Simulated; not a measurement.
**C$_{2}$H$_{7}$ClGe (SMILES C[CH2][GeH2][Cl]): density, localisation and related maps**

The calculation's input:

```
crystal:
  periodic: [false, false, false]
  atoms:
    - {symbol: C, position_ang: [1.523173, 1.601098, -0.294473]}
    - {symbol: C, position_ang: [1.764164, 0.122098, -0.024895]}
    - {symbol: Cl, position_ang: [-0.591957, -0.655882, -2.223748]}
    - {symbol: Ge, position_ang: [0.157693, -0.966879, -0.204222]}
    - {symbol: H, position_ang: [2.457171, 2.179568, -0.221157]}
    - {symbol: H, position_ang: [1.110313, 1.756303, -1.302861]}
    - {symbol: H, position_ang: [0.809434, 2.034578, 0.423752]}
    - {symbol: H, position_ang: [2.155518, -0.045476, 0.993382]}
    - {symbol: H, position_ang: [2.511279, -0.293185, -0.720569]}
    - {symbol: H, position_ang: [0.433371, -2.473289, -0.061746]}
    - {symbol: H, position_ang: [-0.966738, -0.517549, 0.745925]}
basis:
  gaussian:
    orbitals: def2-TZVPD
output:
  forces: true
  orbitals: {seedname: orbitals}
hamiltonian:
  xc: pbe0
```

Launched as:

```sh
dft run input.yaml --threads 2 --pin off --max-ram 4350MiB --events-out events.jsonl --progress --plain --runs-dir runs
```

Geometry: PBE0-D3(BJ)/def2-SVP.

All numbers below come from isolated molecule in a Gaussian basis; Kohn-Sham density functional theory, functional PBE0.

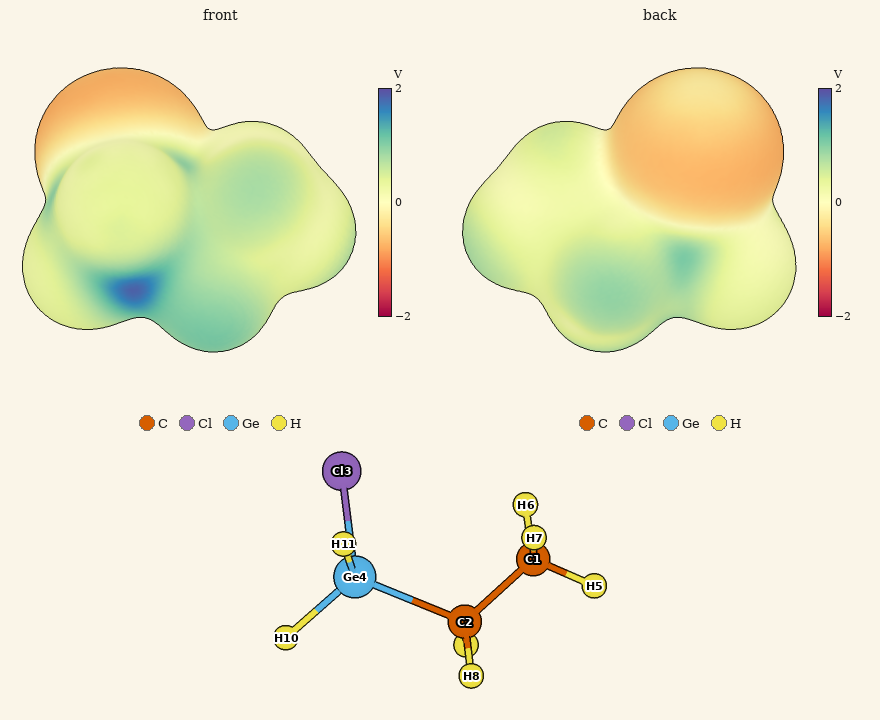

Figure 1. The electrostatic potential painted on the density surface at 0.002 e/bohr³, seen from the front and from behind; red is negative and blue positive. The bare structure is drawn below in the same view.

Which sites attract a positive test charge, and which a negative one?

A positive charge is drawn to the negative regions and a negative charge to the positive ones. The most negative region (about −0.8 V) lies over Cl3, the most positive (about +1.7 V) over Ge4.

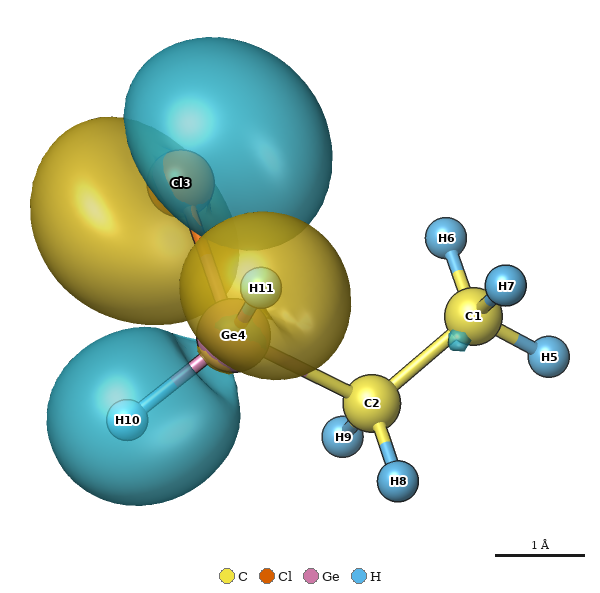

Figure 2. The HOMO−1 at ±0.08 Å⁻³ᐟ² (yellow and cyan are the two phases), seen at a tilt.

Describe this orbital and give its energy.

Its weight (Hirshfeld) is mainly on Cl3 (about 70 %), Ge4 (about 10 %), H10 (about 10 %) and H11 (about 5 %); largely a lone pair of Cl3. Its energy is −8.57 eV.

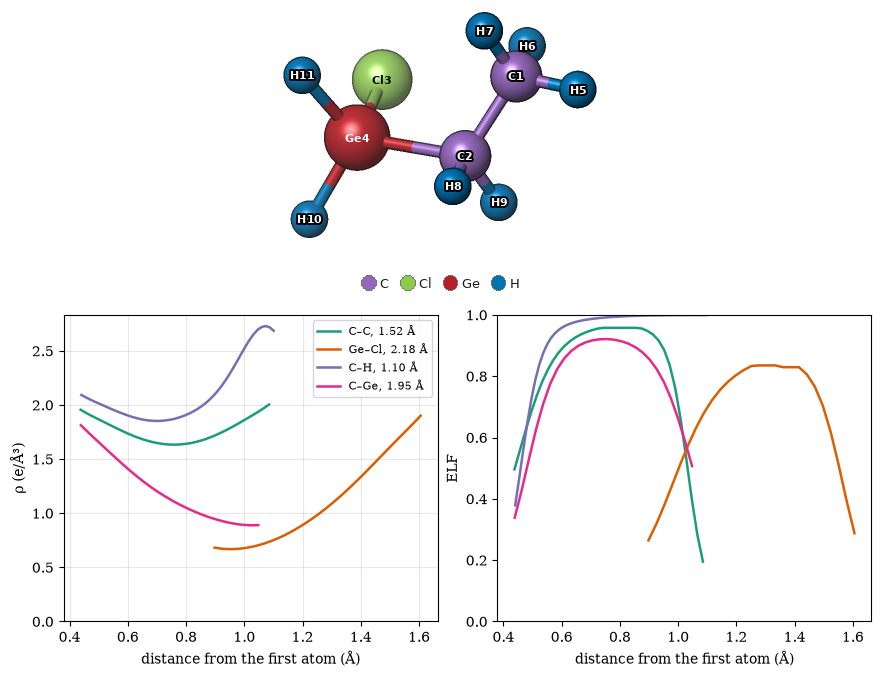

Figure 3. Electron density and ELF along straight lines between neighbouring atoms. The curves leave out the atomic cores. The structure is drawn too.

Compare the contacts.

C–C (1.52 Å): ρ at the midpoint is about 1.6 e/Å³; the ELF peaks at about 0.95 between the atoms (a covalent bond).
Ge–Cl (2.18 Å): ρ is about 0.74 e/Å³ halfway; the ELF peaks at about 0.85 in the valence shell of Cl, 0.9 Å from its nucleus, and is about 0.70 at the midpoint.
C–H (1.10 Å): ρ is about 2 e/Å³ halfway; the ELF climbs to about 1 towards the hydrogen, as it does in any bond to H; a covalent bond by its length.
C–Ge (1.95 Å): ρ at the midpoint is about 0.9 e/Å³; the ELF peaks at about 0.90 between the atoms, as expected for localised, covalent bonding.

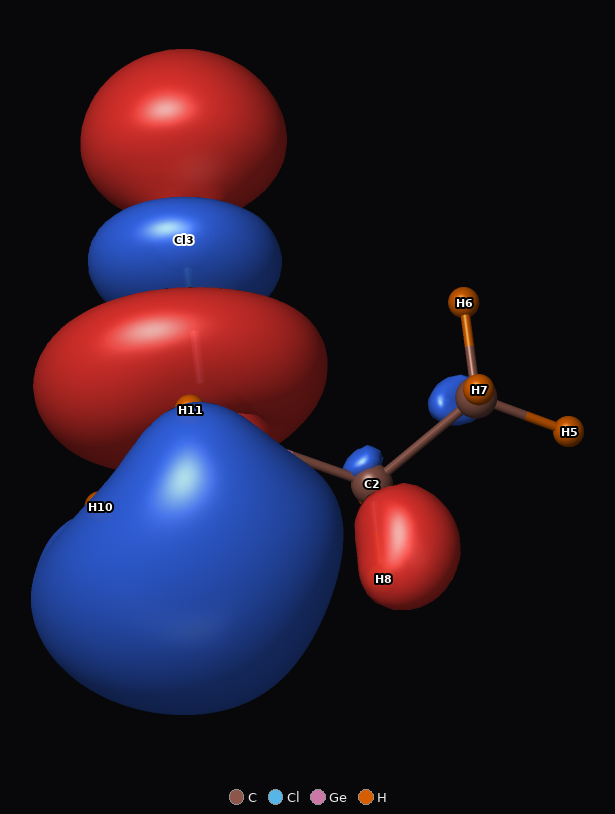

Figure 4. One frontier orbital at ±0.08 Å⁻³ᐟ² (blue and red are the two phases), seen at an oblique angle.

Which orbital is it: HOMO or LUMO?

The LUMO, at −0.23 eV. Its weight (Hirshfeld) is mainly on Ge4 (about 45 %), Cl3 (about 25 %), H10 (about 5 %) and H11 (about 5 %).

The run behind this (11 atoms in its input) took 8.4 s on 2 threads of Arm Neoverse V2. The host was shared, and the program was a development build.
